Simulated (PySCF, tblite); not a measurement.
# C5H10F2SeSi: geometry, infrared bands and NMR shifts

Wanted: the infrared bands and NMR shifts of C5H10F2SeSi (`C[C@@H]1C[C@@H](F)[C@@H](F)[Se][SiH2]1`), by calculation.

Programs: tblite 0.8.0 and PySCF 2.14.0, with density-fitted response routines of our own. Each step states its level of theory. These are calculated values for one molecule in the gas phase, unless marked as measured. Atoms are numbered from 0 throughout.

## 1. The starting structure

19 atoms, charge 0, multiplicity 1; geometry from: force field or distance geometry start.

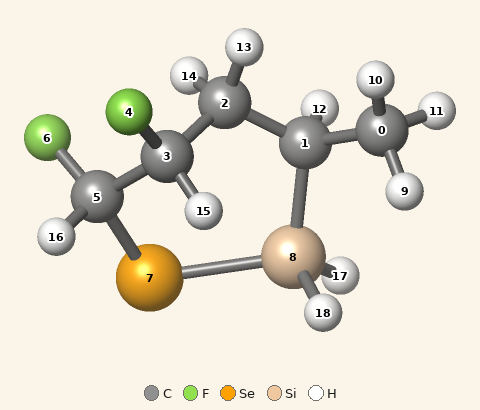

The starting geometry (carbon grey, fluorine green, selenium orange, silicon light orange, hydrogen white), atoms numbered.

## 2. Optimising the geometry with GFN2-xTB

Job settings and geometry (Å):

```
{"job": {"kind": "relax", "xc": "GFN2-xTB", "basis": "xTB"}, "charge": 0, "multiplicity": 1}
C     -2.179100    -0.348700     0.313900
C     -0.918200    -0.372400    -0.477800
C      0.260700    -1.005700     0.209500
C      1.181400    -0.113400     0.948700
F      1.657400    -0.680100     2.152700
C      2.370600     0.302500     0.123200
F      3.110000    -0.765200    -0.330200
Se     1.725700     1.430400    -1.315000
Si    -0.554500     1.295400    -1.251000
H     -2.477600     0.693000     0.589000
H     -2.185900    -1.015800     1.202600
H     -3.019700    -0.689000    -0.366500
H     -1.131200    -1.028800    -1.356200
H     -0.152900    -1.738700     0.953900
H      0.831200    -1.593400    -0.530000
H      0.655400     0.840100     1.230500
H      3.020400     0.982800     0.759200
H     -1.193100     1.450400    -2.558600
H     -1.010500     2.366000    -0.305300
```

Command:

```bash
$ OMP_NUM_THREADS=1 python probes_run.py task.json out
```

One launch serves the whole session: the jobs run in the order shown.

Output:

```text
step      E/eV     max force
  0    -821.21300    2.456
  1    -821.46316    0.940
  2    -821.51965    0.667
  3    -821.56644    0.523
  4    -821.60627    0.438
  5    -821.62606    0.302
  6    -821.63567    0.214
  7    -821.64382    0.194
  8    -821.65248    0.238
  9    -821.66068    0.222
 10    -821.66670    0.144
 11    -821.67083    0.131
 12    -821.67473    0.166
 13    -821.67922    0.195
 14    -821.68301    0.147
 15    -821.68550    0.104
 16    -821.68720    0.084
 17    -821.68867    0.102
 18    -821.69018    0.099
 19    -821.69176    0.094
 20    -821.69332    0.101
 21    -821.69491    0.105
 22    -821.69688    0.107
 23    -821.69986    0.156
 24    -821.70461    0.219
 25    -821.71095    0.226
 26    -821.71862    0.248
 27    -821.72703    0.221
 28    -821.73445    0.250
 29    -821.74240    0.246
 30    -821.74565    0.520
 31    -821.75852    0.200
 32    -821.76764    0.200
 33    -821.77917    0.204
 34    -821.78526    0.208
 35    -821.79317    0.130
 36    -821.79661    0.181
 37    -821.80056    0.251
 38    -821.80455    0.201
 39    -821.80949    0.112
 40    -821.81083    0.108
 41    -821.81323    0.121
 42    -821.81497    0.113
 43    -821.81651    0.069
 44    -821.81737    0.067
 45    -821.81796    0.074
 46    -821.81847    0.060
 47    -821.81886    0.032
 48    -821.81906    0.030
 49    -821.81923    0.031
 50    -821.81943    0.032
 51    -821.81969    0.035
 52    -821.81995    0.033
 53    -821.82013    0.027
 54    -821.82026    0.026
 55    -821.82039    0.027
 56    -821.82054    0.026
 57    -821.82069    0.026
 58    -821.82083    0.027
 59    -821.82096    0.023
 60    -821.82108    0.021
 61    -821.82119    0.023
 62    -821.82127    0.020
 63    -821.82134    0.022
 64    -821.82141    0.021
 65    -821.82151    0.032
 66    -821.82163    0.037
 67    -821.82177    0.029
 68    -821.82189    0.031
 69    -821.82201    0.028
 70    -821.82213    0.027
 71    -821.82227    0.032
 72    -821.82245    0.030
 73    -821.82264    0.035
 74    -821.82284    0.036
 75    -821.82303    0.031
 76    -821.82323    0.033
 77    -821.82349    0.040
 78    -821.82384    0.039
 79    -821.82430    0.050
 80    -821.82491    0.059
 81    -821.82565    0.078
 82    -821.82668    0.093
 83    -821.82846    0.105
 84    -821.83142    0.113
 85    -821.82716    0.391
 86    -821.83683    0.160
 87    -821.84075    0.132
 88    -821.84405    0.189
 89    -821.84791    0.190
 90    -821.85397    0.162
 91    -821.85688    0.312
 92    -821.86481    0.209
 93    -821.87062    0.155
 94    -821.87704    0.251
 95    -821.88240    0.191
 96    -821.88795    0.154
 97    -821.88824    0.302
 98    -821.89494    0.129
 99    -821.89712    0.209
100    -821.90187    0.129
101    -821.90822    0.205
102    -821.91250    0.170
103    -821.92040    0.174
104    -821.92612    0.196
105    -821.92780    0.185
106    -821.93174    0.116
107    -821.93343    0.094
108    -821.93596    0.086
109    -821.93767    0.085
110    -821.93970    0.098
111    -821.94095    0.080
112    -821.94230    0.092
113    -821.94373    0.100
114    -821.94538    0.094
115    -821.94694    0.079
116    -821.94808    0.067
117    -821.94913    0.066
118    -821.95034    0.065
119    -821.95175    0.073
120    -821.95327    0.075
121    -821.95442    0.078
122    -821.95515    0.062
123    -821.95582    0.051
124    -821.95657    0.048
125    -821.95728    0.048
126    -821.95779    0.038
127    -821.95808    0.031
128    -821.95825    0.030
129    -821.95842    0.022
130    -821.95857    0.018
131    -821.95868    0.018
132    -821.95874    0.018
133    -821.95879    0.017
134    -821.95885    0.019
135    -821.95893    0.022
136    -821.95904    0.025
137    -821.95916    0.033
138    -821.95926    0.031
139    -821.95936    0.021
140    -821.95946    0.024
141    -821.95956    0.023
142    -821.95964    0.015
143    -821.95969    0.012
144    -821.95972    0.010
```

Step by step: (not every step is listed)

```
step  energy from step 0 (eV)  largest force (eV/Å)
   0                   0.0000                2.4561
   1                  -0.2502                0.9402
   2                  -0.3066                0.6669
   3                  -0.3534                0.5231
   4                  -0.3933                0.4385
   5                  -0.4131                0.3020
   6                  -0.4227                0.2136
   7                  -0.4308                0.1943
   8                  -0.4395                0.2384
  21                  -0.4819                0.1053
  34                  -0.5723                0.2077
  47                  -0.6059                0.0319
  60                  -0.6081                0.0214
  73                  -0.6096                0.0353
  86                  -0.6238                0.1605
  99                  -0.6841                0.2092
 112                  -0.7293                0.0916
 125                  -0.7443                0.0482
 138                  -0.7463                0.0308
 139                  -0.7464                0.0214
 140                  -0.7465                0.0244
 141                  -0.7466                0.0230
 142                  -0.7466                0.0153
 143                  -0.7467                0.0119
 144                  -0.7467                0.0098
```

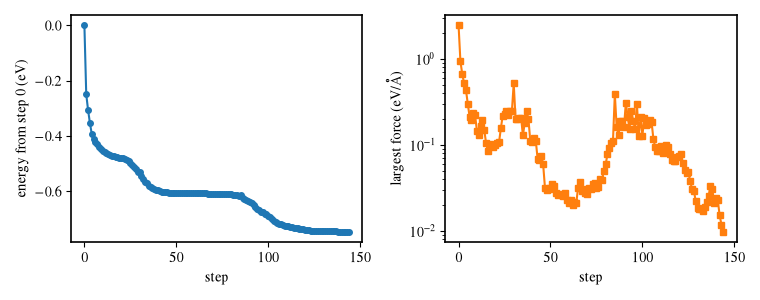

Energy and largest force along the relaxation.

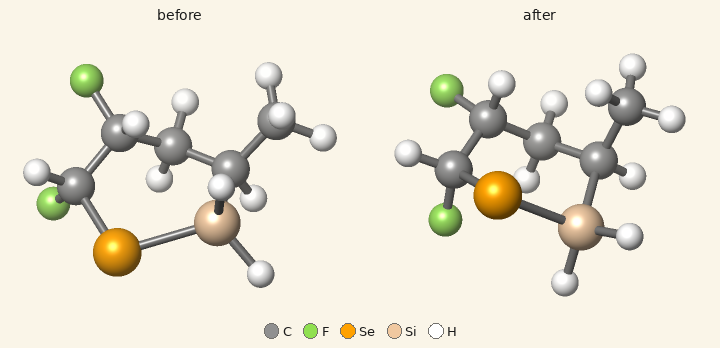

The geometry before (left) and after (right).

Distances of close pairs at the start and the end, largest changes first:

```
   bond  before (Å)  after (Å)  change (Å)
 C0–H11       1.134      1.087      -0.046
  C2–C3       1.480      1.526      +0.046
 C1–Si8       1.874      1.917      +0.043
Si8–H18       1.499      1.458      -0.041
  C0–C1       1.489      1.529      +0.040
 C5–H16       1.136      1.096      -0.039
 C5–Se7       1.938      1.975      +0.037
  C0–H9       1.118      1.089      -0.029
```

The final coordinates are the input of the step that follows.

## 3. Infrared spectrum with GFN2-xTB

Job settings and geometry (Å):

```
{"job": {"kind": "ir", "xc": "GFN2-xTB", "basis": "xTB"}, "charge": 0, "multiplicity": 1}
C     -1.970723    -0.005636     0.585690
C     -0.987360    -0.437979    -0.501780
C      0.211879    -1.198951     0.074696
C      1.107838    -0.379631     0.999494
F      1.940779    -1.256591     1.674893
C      1.989908     0.644101     0.294909
F      2.541163     0.121274    -0.838789
Se     0.970125     2.262707    -0.195152
Si    -0.431891     1.060827    -1.559912
H     -1.569335     0.808181     1.187306
H     -2.204166    -0.837859     1.248037
H     -2.897027     0.340467     0.133510
H     -1.508029    -1.144570    -1.155680
H     -0.144449    -2.053292     0.658432
H      0.829665    -1.590882    -0.737257
H      0.532329     0.132540     1.781218
H      2.815185     0.951251     0.947734
H      0.304643     0.632751    -2.748123
H     -1.540339     1.960543    -1.856686
```

Output:

```text
mode    cm-1     km/mol
  1      67.5      0.63
  2      83.6      2.06
  3     149.3      4.00
  4     178.5      1.46
  5     198.0      2.07
  6     228.1      0.80
  7     264.1      3.14
  8     281.0      3.16
  9     300.2     10.24
 10     347.2      0.76
 11     352.8     16.53
 12     371.2     31.97
 13     471.7     51.88
 14     532.8      1.70
 15     555.8      6.26
 16     603.0      8.92
 17     620.5     88.65
 18     682.5     56.70
 19     699.2    353.72
 20     736.1    214.13
 21     865.5      4.02
 22     924.7     33.63
 23     954.0     34.69
 24     990.1     23.72
 25    1009.8     49.17
 26    1018.5     89.05
 27    1087.4     23.56
 28    1101.9      8.09
 29    1147.4      6.77
 30    1159.4      5.56
 31    1187.6      7.29
 32    1239.6     11.82
 33    1267.5     16.38
 34    1282.3      1.63
 35    1295.7      2.52
 36    1303.3      3.05
 37    1354.9      6.05
 38    1420.2      6.31
 39    1486.6      4.85
 40    1500.0      4.22
 41    1505.3      2.71
 42    2270.7    210.40
 43    2304.1    244.73
 44    2917.6     22.85
 45    2926.5      7.97
 46    2933.7     31.48
 47    2958.6     26.43
 48    2983.5     16.05
 49    3015.0     41.30
 50    3020.8     24.90
 51    3041.8     17.99
```

Which atoms move in the most intense modes:

```
cm⁻¹  km/mol                                  atoms
 472    51.9           H17 34 %, H18 33 %, Si8 19 %
 620    88.7            H18 25 %, H17 24 %, C1 16 %
 682    56.7                                C5 44 %
 699   353.7  Si8 18 %, C1 17 %, H17 17 %, H18 16 %
 736   214.1                     H17 49 %, H18 44 %
1018    89.0             C3 25 %, H16 11 %, C5 11 %
2271   210.4                               H17 96 %
2304   244.7                               H18 96 %
```

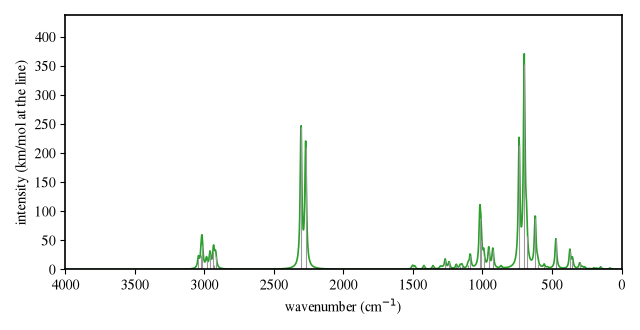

The infrared spectrum from these modes, unscaled. Lines are broadened to a width of 14 cm⁻¹ (Lorentzian).

## 4. NMR shieldings: PBE0/pcSseg-1

The job, as its differences from that of step 3:

```diff
@@ -1,2 +1,2 @@
-{"job": {"kind": "ir", "xc": "GFN2-xTB", "basis": "xTB"}, "charge": 0, "multiplicity": 1}
+{"job": {"kind": "nmr", "xc": "PBE0", "basis": "pcSseg-1"}, "charge": 0, "multiplicity": 1}
 C     -1.970723    -0.005636     0.585690
```

Method: GIAO PBE0/pcSseg-1 NMR shielding, non-relativistic, gas phase.

Output:

```text
coarse grid: 74968 points
cycle   1  E = -3086.0732118754  dE =  1.482e-02  |g| = 9.421e-01  |ddm| = 4.035e+00
cycle   2  E = -3085.9914894718  dE =  8.172e-02  |g| = 1.076e+00  |ddm| = 1.196e+00
cycle   3  E = -3086.1634805933  dE = -1.720e-01  |g| = 2.189e-01  |ddm| = 8.490e-01
cycle   4  E = -3086.1705934942  dE = -7.113e-03  |g| = 5.101e-02  |ddm| = 1.695e-01
cycle   5  E = -3086.1710401464  dE = -4.467e-04  |g| = 1.396e-02  |ddm| = 5.309e-02
cycle   6  E = -3086.1710902504  dE = -5.010e-05  |g| = 2.711e-03  |ddm| = 1.656e-02
cycle   7  E = -3086.1710918794  dE = -1.629e-06  |g| = 1.147e-03  |ddm| = 3.835e-03
final grid: 157968 points
cycle   8  E = -3086.1710817507  dE =  2.456e-08  |g| = 1.489e-03  |ddm| = 3.910e-03
cycle   9  E = -3086.1710813221  dE =  4.286e-07  |g| = 2.030e-03  |ddm| = 3.492e-03
cycle  10  E = -3086.1710822524  dE = -9.303e-07  |g| = 1.408e-04  |ddm| = 2.058e-03
cycle  11  E = -3086.1710822570  dE = -4.603e-09  |g| = 1.332e-05  |ddm| = 1.384e-04
cycle  12  E = -3086.1710822571  dE = -2.638e-11  |g| = 8.499e-06  |ddm| = 2.127e-05
converged SCF energy = -3086.1710822571

GIAO shielding tensors (ppm)
atom      isotropic    diamagn.    paramagn.     s11        s22        s33       span
  0 C      169.674     247.101     -77.426    148.096    172.306    188.622     40.526
  1 C      165.096     250.622     -85.526    160.599    162.800    171.889     11.290
  2 C      151.343     246.450     -95.107    130.185    149.835    174.010     43.825
  3 C       92.605     244.965    -152.360     63.398     76.224    138.194     74.796
  4 F      355.167     472.237    -117.069    276.295    379.190    410.017    133.722
  5 C       86.574     244.833    -158.259     41.083     82.809    135.831     94.748
  6 F      370.758     475.972    -105.214    317.224    368.429    426.621    109.398
  7 Se    1829.890    3001.644   -1171.753   1187.026   1740.882   2561.764   1374.739
  8 Si     374.892     878.385    -503.493    330.365    371.403    422.909     92.544
  9 H       29.758      30.071      -0.313     25.059     30.927     33.287      8.228
 10 H       30.560      29.612       0.948     25.994     27.924     37.763     11.769
 11 H       30.429      28.928       1.501     25.419     27.693     38.176     12.757
 12 H       30.090      30.923      -0.833     25.476     27.448     37.345     11.869
 13 H       29.725      30.669      -0.943     24.328     28.727     36.121     11.793
 14 H       28.793      30.486      -1.693     25.622     27.731     33.025      7.403
 15 H       26.499      30.674      -4.175     23.008     26.092     30.396      7.389
 16 H       25.416      29.192      -3.776     21.817     24.378     30.053      8.236
 17 H       26.467      28.120      -1.654     22.316     24.232     32.853     10.538
 18 H       27.211      28.365      -1.154     23.421     24.646     33.567     10.147
```

Wall time 69 s (1 thread of Arm Neoverse V2, shared host); peak memory 1.1 GiB.

The references, computed at this level on geometries of the same kind, shield at (ppm): ¹H TMS 31.72, ¹³C TMS 186.9, ²⁹Si TMS 349.2, ¹⁹F CFCl3 170.9, ⁷⁷Se Me2Se 1758. Their shielding less the atom's gives the shift. The references are single molecules in the gas phase, so shifts against H2O, NH3, PH3, H3PO4 or CFCl3 are not on the usual liquid scales and can be off by tens of ppm. Atoms listed in one row are averaged.

```
       atoms                                                  environment  σ (ppm)  δ (ppm)
          C5                                    sp3 CH bonded to F and Se     86.6    100.4
          C3                                           sp3 CH bonded to F     92.6     94.3
          C2                                            sp3 CH2 in a ring    151.3     35.6
          C1                                          sp3 CH bonded to Si    165.1     21.8
          C0                                                methyl carbon    169.7     17.3
         H16                     hydrogen on an sp3 CH bonded to F and Se    25.42     6.30
         H17  hydrogen on a silicon bonded to C, Se, in a 6-membered ring    26.47     5.25
         H15                            hydrogen on an sp3 CH bonded to F    26.50     5.22
         H18  hydrogen on a silicon bonded to C, Se, in a 6-membered ring    27.21     4.51
         H14                             hydrogen on an sp3 CH2 in a ring    28.79     2.92
         H13                             hydrogen on an sp3 CH2 in a ring    29.73     1.99
         H12                           hydrogen on an sp3 CH bonded to Si    30.09     1.63
H9, H10, H11                                  hydrogen on a methyl carbon    30.25     1.47
          F4                                    fluorine on an sp3 carbon    355.2   -184.2
          F6                                    fluorine on an sp3 carbon    370.8   -199.8
         Se7               selenium bonded to C, Si, in a 6-membered ring     1830      -72
         Si8           silicon bonded to C, Se, 2 H, in a 6-membered ring    374.9    -25.7
```

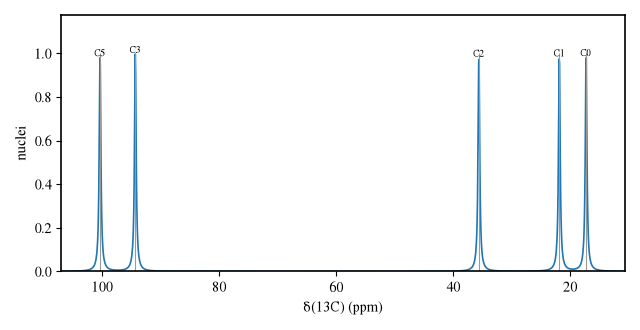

¹³C lines at the computed shifts, without couplings. Lines are broadened to a width of 0.33 ppm (Lorentzian).

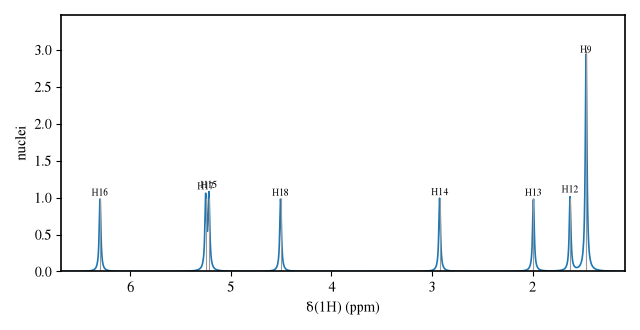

¹H lines at the computed shifts, without couplings. Lines are broadened to a width of 0.02 ppm (Lorentzian).

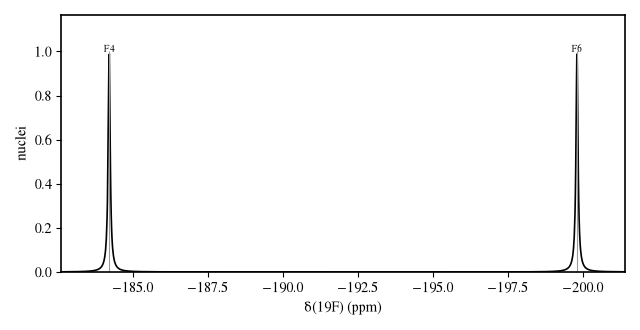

¹⁹F lines at the computed shifts, without couplings. Lines are broadened to a width of 0.08 ppm (Lorentzian).

The run also stored atomic charges by several schemes (e):

```
atoms  Mulliken    IAO  Hirshfeld  ESP fit
   C0     -0.23  -0.42      -0.12    -0.24
   C1     -0.59  -0.36      -0.10    -0.05
   C2     -0.18  -0.27      -0.08    -0.22
   C3      0.20   0.16       0.05     0.34
   F4     -0.34  -0.33      -0.12    -0.28
   C5      0.10   0.05       0.04    -0.21
   F6     -0.29  -0.30      -0.09    -0.13
  Se7     -0.34  -0.13      -0.05    -0.19
  Si8      0.68   0.62       0.30     0.33
```

Hirshfeld charges:

C0 -0.12; C1 -0.10; C2 -0.08; C3 0.05; F4 -0.12; C5 0.04; F6 -0.09; Se7 -0.05; Si8 0.30; H9 0.03; H10 0.04; H11 0.04; H12 0.04; H13 0.04; H14 0.04; H15 0.04; H16 0.05; H17 -0.07; H18 -0.07

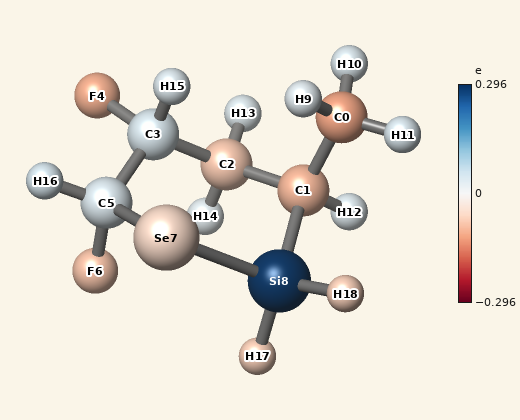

Hirshfeld charges, as colours on the atoms.

Mayer bond orders: C0–C1 1.02, C1–C2 1.02, C2–C3 1.00, C3–F4 0.85, C3–C5 0.93, C5–F6 0.88, C5–Se7 1.01, Se7–Si8 0.88, Si8–C1 0.87.

Ring of atoms C1, C2, C3, C5, Se7, Si8: NICS(0) -3.6, NICS(1) -2.3, NICS(1)zz 4.1 ppm (means of both faces).

The fields below are evaluated on a grid from the run's orbitals.

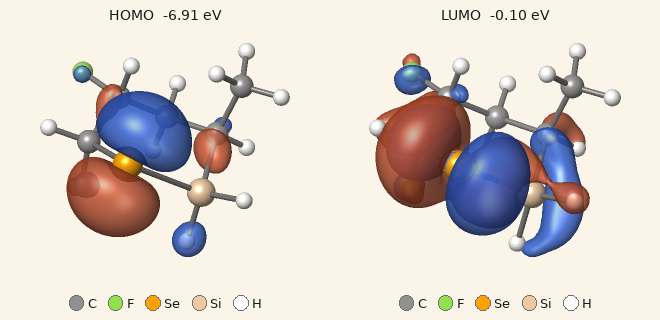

Frontier orbitals at PBE0/pcSseg-1; each surface holds 70 % of the orbital's density, blue and red mark the sign.

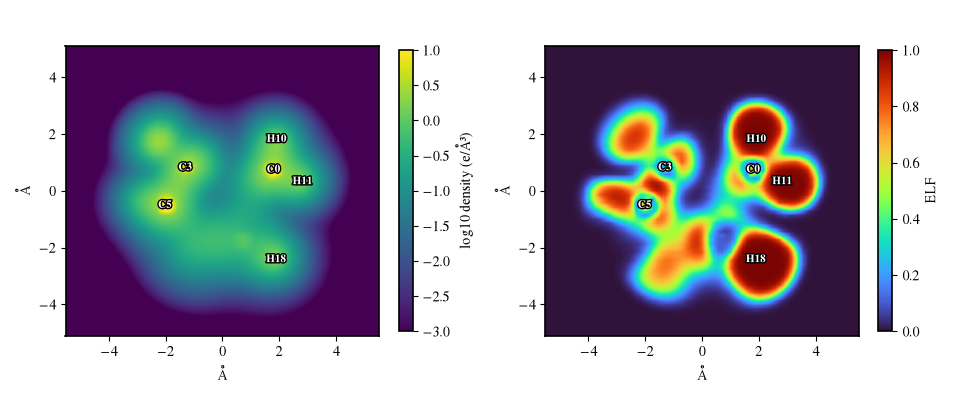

Density (left) and ELF (right) in a plane through or near 6 of the atoms.

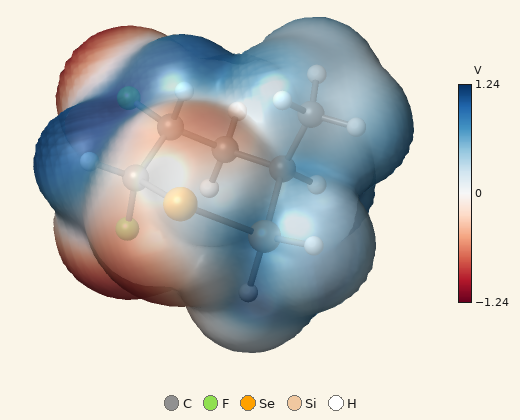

Electrostatic potential on the surface of density 0.002 e/bohr³; red is low, blue high. It runs from -0.92 V near F4 to 1.24 V near H18.

## 5. Results

| quantity | value |
| --- | --- |
| strongest single infrared mode (GFN2-xTB) | 699 cm⁻¹, 354 km/mol |
| zero-point energy (GFN2-xTB) | 87.5 kcal/mol |
| ¹³C shifts against TMS (PBE0/pcSseg-1) | 100.4, 94.3, 35.6, 21.8, 17.3 ppm |
| ¹H shifts against TMS (PBE0/pcSseg-1, means over atoms taken as alike) | 6.30, 5.25, 5.22, 4.51, 2.92, 1.99, 1.63, 1.47 ppm |
| ¹⁹F shifts against CFCl3 (PBE0/pcSseg-1) | -184.2, -199.8 ppm |
| ⁷⁷Se shifts against Me2Se (PBE0/pcSseg-1) | -72 ppm |
| ²⁹Si shifts against TMS (PBE0/pcSseg-1) | -25.7 ppm |
| surface potential, least and greatest | -0.92 V and 1.24 V |

**Reading.** Over 144 steps the energy fell by 0.747 eV; of the close pairs, C0–H11 changed most, 1.134 to 1.087 Å. All 51 modes are real, so the xTB geometry is a minimum. The strongest single mode, at 699 cm⁻¹, has its largest shares on Si8, C1, H17 and H18 (the list is cut at 4 atoms). GFN2-xTB is a fitted tight-binding method: band positions and strengths are rough. Its intensities can rank the bands wrongly. The most deshielded carbon is C5 (sp3 CH bonded to F and Se), at 100.4 ppm: pulled downfield by the heteroatom. H16 (hydrogen on an sp3 CH bonded to F and Se) lies farthest downfield among hydrogen, at 6.30 ppm; its carbon carries F, which withdraws density. At PBE0/pcSseg-1: The largest span, 1375 ppm, is at Se7, where the paramagnetic term is -1172 ppm. Spin-orbit coupling is left out, which matters for shieldings and couplings at and beside the heavy atoms.
